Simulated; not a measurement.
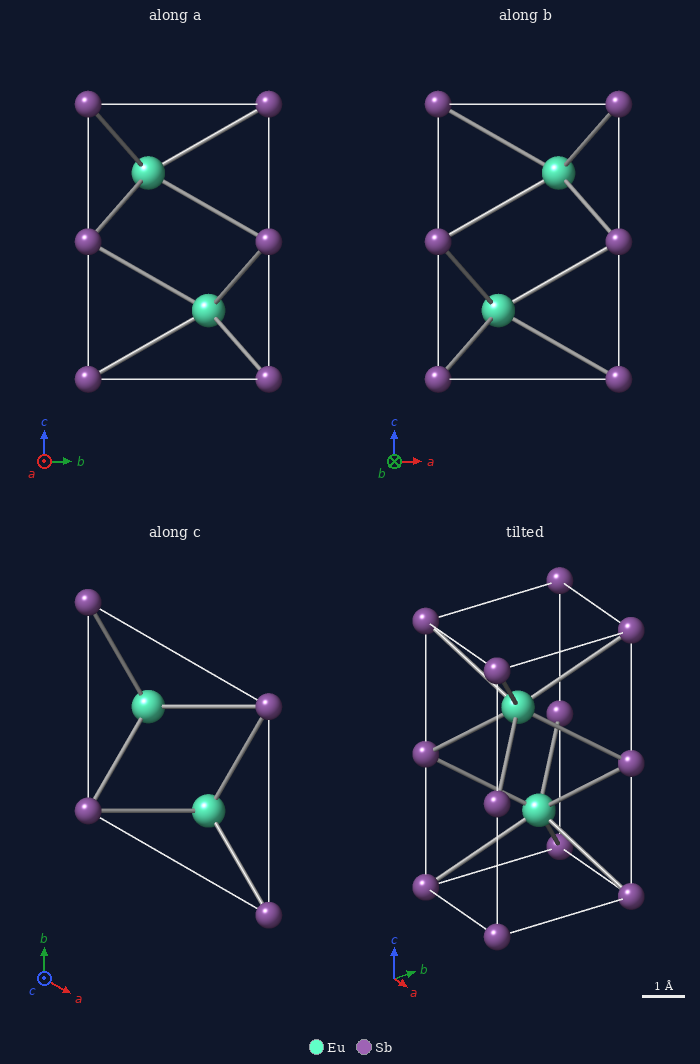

Drawn in the ball-and-stick manner and seen along the a axis, along the b axis, along the c axis and slightly off an axis. The conventional unit cell is drawn as a box.

Lattice parameters: a = 5.0307 Å, b = 5.0307 Å, c = 6.6345 Å, α = 90.000°, β = 90.000°, γ = 120.000°.

Q: Convert the drawing into a CIF in P1 with every atom of the cell.

A:
```cif
data_structure
_symmetry_space_group_name_H-M 'P 1'
_symmetry_Int_Tables_number 1
_cell_length_a 5.0307
_cell_length_b 5.0307
_cell_length_c 6.6345
_cell_angle_alpha 90.000
_cell_angle_beta 90.000
_cell_angle_gamma 120.000
_cell_volume 145.41
loop_
_atom_site_label
_atom_site_type_symbol
_atom_site_fract_x
_atom_site_fract_y
_atom_site_fract_z
_atom_site_occupancy
Eu1 Eu 0.3333 0.6667 0.2500 1
Eu2 Eu 0.6667 0.3333 0.7500 1
Sb1 Sb 0.0000 0.0000 0.0000 1
Sb2 Sb 0.0000 0.0000 0.5000 1
```

The cell started as a structure type filled with these elements by a generator (whether the compound takes this form wasn't checked). The cell was then set to another volume. It was relaxed at fixed volume with DFT PBE+U, scalar-relativistic, plane waves, PAW.

Cost: the PBE+U fixed-volume relaxation behind this (4 atoms in its input) needed 50 s of wall time on 2 threads of Arm Neoverse V2, with a peak memory of 0.76 GiB. The command was `dft run input.yaml --threads 2 --pin off --max-ram 2662MiB --backend cpu --events-out ev --progress --plain --runs-dir out`. The host was shared, so the time is rough. The program was a development build.
